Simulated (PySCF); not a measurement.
**Excited-state calculation of C4H6S**

C4H6S (2,3-dihydrothiophene), SMILES C1=CSCC1, computed with TDA CAM-B3LYP/def2-SVPD, vertical, gas phase, core orbitals frozen in the response (PySCF 2.14.0).

The geometry comes from this level: GFN2-xTB, MD frame at 7350 fs, 150 K.

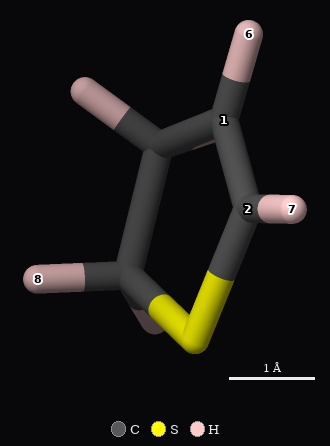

*The structure as given in the input (stick view, seen at a tilt; atoms are numbered from 1 in the order of the input).*

Input file:
```
{"job": {"kind": "uv", "xc": "CAM-B3LYP", "basis": "def2-SVPD", "nstates": 4, "ntriplets": 0, "tda": true}, "charge": 0, "multiplicity": 1}
C     -1.626919     0.852560     0.607281
C     -0.640502     0.174533     0.014751
S     -1.118807    -1.005328    -1.182161
C     -2.868144    -0.631418    -0.903023
C     -3.009017     0.558619     0.115689
H     -1.414986     1.551202     1.415508
H      0.428764     0.213132     0.221339
H     -3.301235    -1.494988    -0.424284
H     -3.340263    -0.385357    -1.860322
H     -3.435939     1.426014    -0.371029
H     -3.636406     0.306795     0.966701
```

The first line tells a small driver script what to run in PySCF; the rest is the geometry in Å.

Run on 1 CPU thread, shared host.

Launched with:
```bash
OMP_NUM_THREADS=1 python <driver script> task.json out
```

Log:
```
coarse grid: 9688 points
cycle   1  E = -553.8008061546  dE =  7.305e-01  |g| = 2.181e-01  |ddm| = 4.852e+00
cycle   2  E = -553.8136886093  dE = -1.288e-02  |g| = 1.332e-01  |ddm| = 7.874e-01
cycle   3  E = -553.8177351528  dE = -4.047e-03  |g| = 4.676e-02  |ddm| = 2.588e-01
cycle   4  E = -553.8182463173  dE = -5.112e-04  |g| = 1.876e-02  |ddm| = 1.080e-01
cycle   5  E = -553.8183427922  dE = -9.647e-05  |g| = 4.389e-03  |ddm| = 4.244e-02
cycle   6  E = -553.8183483071  dE = -5.515e-06  |g| = 1.184e-03  |ddm| = 1.154e-02
final grid: 88816 points
cycle   7  E = -553.8885390799  dE = -2.235e-05  |g| = 2.875e-03  |ddm| = 5.795e-02
cycle   8  E = -553.8885391307  dE = -5.080e-08  |g| = 2.929e-03  |ddm| = 1.108e-02
cycle   9  E = -553.8885413942  dE = -2.263e-06  |g| = 1.699e-04  |ddm| = 5.673e-03
cycle  10  E = -553.8885414034  dE = -9.219e-09  |g| = 8.903e-05  |ddm| = 6.704e-04
cycle  11  E = -553.8885414055  dE = -2.122e-09  |g| = 2.742e-05  |ddm| = 2.029e-04
cycle  12  E = -553.8885414058  dE = -2.324e-10  |g| = 1.061e-05  |ddm| = 7.153e-05
```

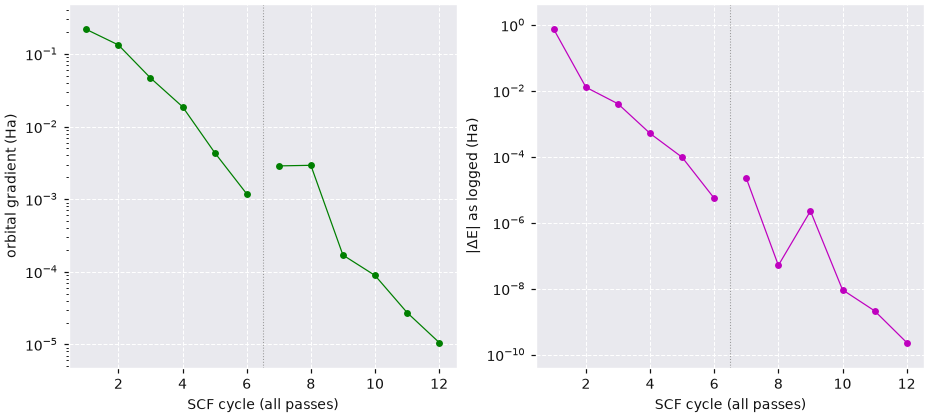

*Convergence of the self-consistent field: orbital gradient and size of the energy change against the SCF cycle. The dotted line marks the change from a coarse to the final integration grid.*

The first 6 cycles use a coarse grid, the final grid takes over at cycle 7, and the field converges after 12 cycles in all.

```
converged SCF energy = -553.8885414058

Static polarisability (au): isotropic 64.357, principal 48.940 65.706 78.426

Singlet excitations
state   eV       nm        f      main configurations
  1   4.8407    256.1   0.00053   H->L 0.53, H->L+1 0.27
  2   5.4273    228.4   0.01798   H->L+1 0.63, H->L 0.29
  3   5.6423    219.7   0.18891   H->L+2 0.89
  4   6.1802    200.6   0.01136   H->L+3 0.94
```

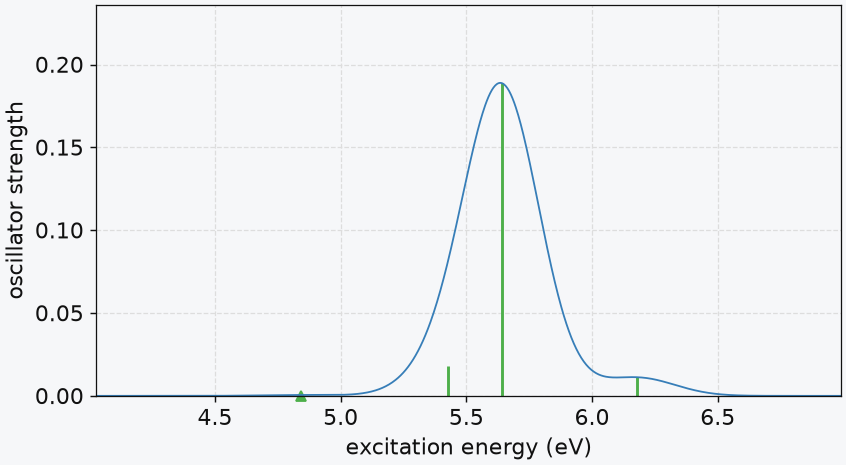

*Computed excitations as sticks (degenerate states added up, dark ones marked on the axis), with a Gaussian envelope of 0.35 eV full width at half maximum, scaled to the tallest.*

Of the 4 states the lowest lies at 4.84 eV (f = 0.001); the strongest line is at 5.64 eV, or 220 nm (f = 0.189).

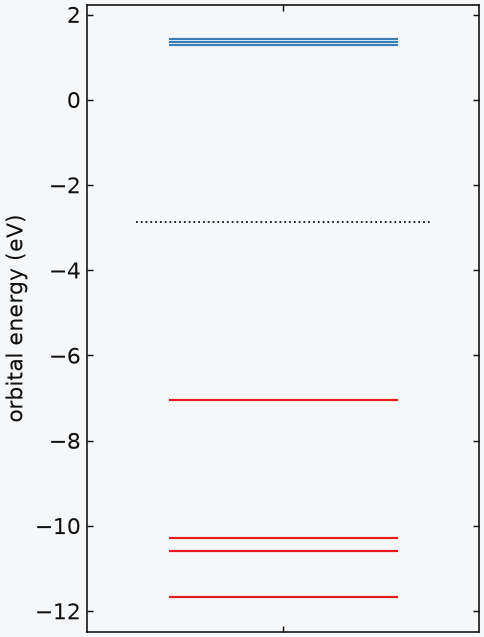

*Orbital energies near the frontier; the dotted line parts filled from empty levels, and levels within 0.02 eV of each other stand side by side.*

Highest filled −7.04 eV, lowest empty 1.30 eV, 8.34 eV apart.

Summary:

| quantity | value |
| --- | --- |
| outcome | converged |
| total energy | −553.888541 hartree |
| HOMO | −7.04 eV |
| LUMO | 1.30 eV |
| dipole moment | 1.68 D |
| mean polarisability | 64.36 a.u. |
| lowest excitation | 4.84 eV |
| wall time | 10 s |
| peak memory | 0.71 GiB |

Hardware used: one thread of Arm Neoverse V2. The machine was shared with other jobs.
